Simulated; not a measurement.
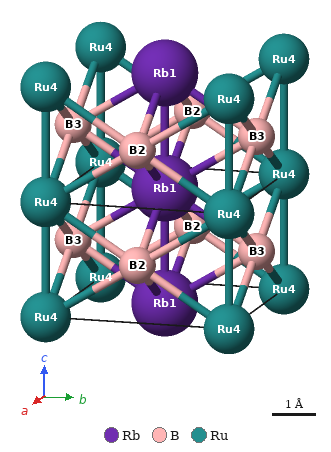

This is the input geometry for a relaxation of a crystal of RbB2Ru (a generated structure, set up in P4/mmm). The picture is a ball-and-stick view of the cell of the calculation, repeated 1 × 1 × 2 with one cell outlined, seen slightly off an axis.

All numbers below come from DFT PBE, scalar-relativistic, plane waves, PAW.

Input
```yaml
crystal:
  lattice:
    - [4.5342768288, 0.0, 0.0]
    - [0.0, 4.5342768288, 0.0]
    - [0.0, 0.0, 2.7930204315]
  atoms:
    - { symbol: Rb, position: [0.5, 0.5, 0.0] }
    - { symbol: B, position: [0.0, 0.5, 0.5] }
    - { symbol: B, position: [0.5, 0.0, 0.5] }
    - { symbol: Ru, position: [0.0, 0.0, 0.0] }
basis:
  ecutwfc: 420
kpoints:
  mp_grid: { grid: [10, 10, 16] }
hamiltonian:
  xc: pbe
scf:
  occupations: { method: gaussian, width: 0.1 }
output:
  forces: true
  stress: true
  eigenvalues: true
  write_density: true
  write_potential: true
  elf: true
  volumetric_format: npy
relax:
  adjacent_minimum: "off"
  f_tol: 0.01
  max_steps: 80
  cell: { stress_tol: 0.05 }
```

Launched with:
```bash
dft run input.yaml --threads 1 --pin off --max-ram 2560MiB --backend cpu --events-out ev --progress --plain --runs-dir out
```

Question: Predict the outcome.

Answer: No atom moves by more than 0.005 Å relative to the cell. Cell: a = b 4.534 → 4.580 Å (+1.0 %), c 2.793 → 2.725 Å (−2.4 %). Volume −0.4 %. Near-neighbour distances that change, for instance: Ru4–Ru4 2.793 → 2.725 Å, Rb1–Rb1 2.793 → 2.725 Å, Rb1–Ru4 3.206 → 3.239 Å. The space group stays P4/mmm (No. 123). Over 2 accepted moves (3 points after the start) the energy falls by 4.0 meV per atom. All forces vanish by symmetry, so only the cell relaxes. The pressure goes from −0.47 to 0.01 GPa. At 1 point the geometry stayed and the basis and grid were re-selected for the new cell (energy shift of less than 0.05 meV per atom at most each time). The run took 43 s on 1 thread of Arm Neoverse V2, on a shared host, peak memory 0.47 GiB.

Final geometry:

```
CELL_PARAMETERS angstrom
4.58040 0.00000 0.00000
0.00000 4.58040 0.00000
0.00000 0.00000 2.72512
ATOMIC_POSITIONS crystal
Rb 0.50000 0.50000 0.00000
B 0.00000 0.50000 0.50000
B 0.50000 0.00000 0.50000
Ru 0.00000 0.00000 0.00000
```

The end point in the same view:

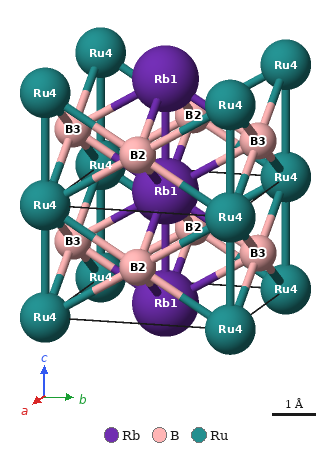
